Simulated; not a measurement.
```xyz
8

C    -2.9619    0.7728    0.6430
Al   -1.2619   -0.1052    1.2436
Al   -1.7497    1.6729   -0.6245
N    -0.2899    0.8163    0.0054
H    -3.4640    1.3928    1.4007
H    -3.7222    0.0927    0.2306
H     0.6949    0.8331   -0.2305
H    -1.8470    2.7427   -1.7919
```

Geometry: PBE0-D3(BJ)/pcseg-1.

Method: isolated molecule in a Gaussian basis; Kohn-Sham density functional theory, functional PBE0.

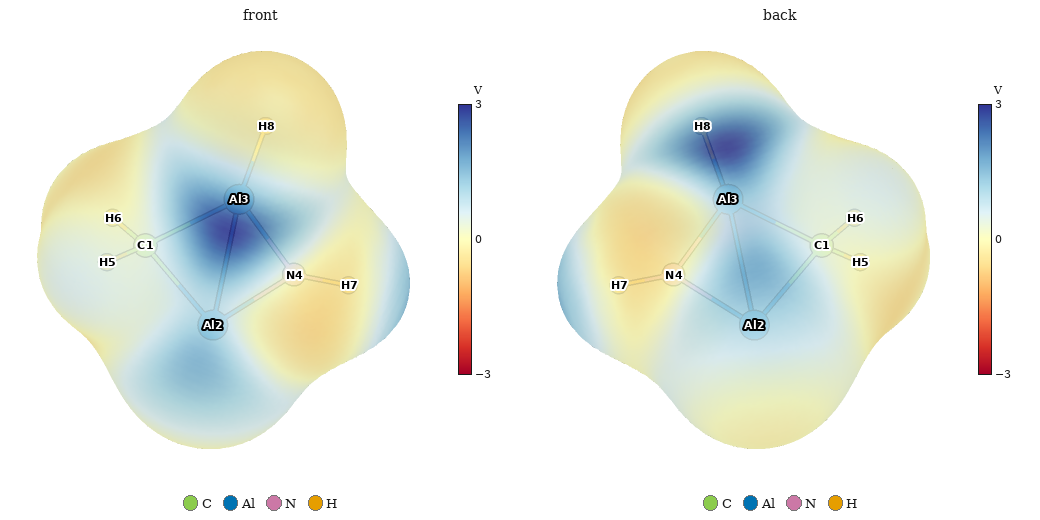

CH4Al2N (doublet). The molecular electrostatic potential painted on the density surface at 0.002 e/bohr³, seen from the front and from behind; the colour scale runs from red (negative) to blue (positive).

### Which sites attract a positive test charge, and which a negative one?

A positive charge is drawn to the negative regions and a negative charge to the positive ones. The most negative region (about −0.7 V) lies over N4, the most positive (about +2.9 V) over Al3.

### What dipole moment does the calculation give?

Its dipole moment is 0.33 D.

Run time: the run behind this (8 atoms in its input) took 10 s on 2 threads of Arm Neoverse V1. Launch command: `dft run input.yaml --threads 2 --pin off --max-ram 4350MiB --events-out events.jsonl --progress --plain --runs-dir runs`. The host was shared with other jobs. The program was a development build.
